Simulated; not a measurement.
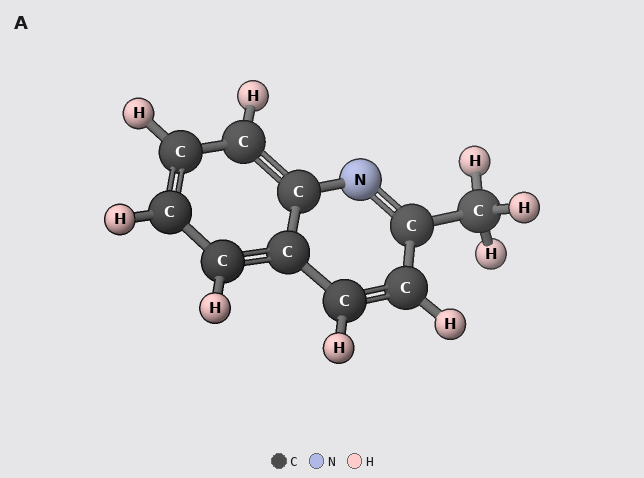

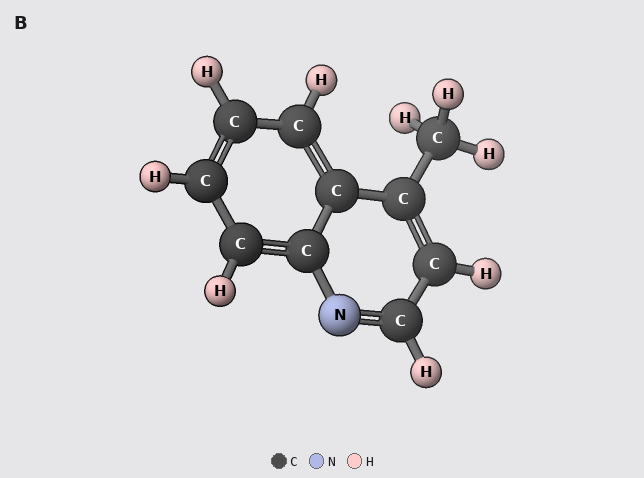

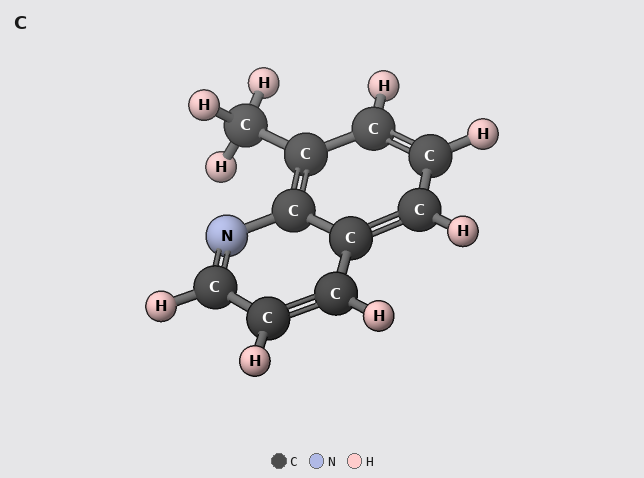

3 stationary structures of one formula. Geometries: PBE0-D4/def2-TZVP. Electronic energies: CCSD(T)/CBS (MP2 limit from def2-TZVPP and def2-QZVPP plus CCSD(T) − MP2), without zero-point energy. No frequency run is at hand to confirm each as a minimum.

> Rank them by energy, lowest first.

A is lowest; B lies 4.9 kJ/mol above it, C lies 6.0 kJ/mol above it. A is `Cc1ccc2ccccc2n1`, B is `Cc1ccnc2ccccc12`, C is `Cc1cccc2cccnc12`.
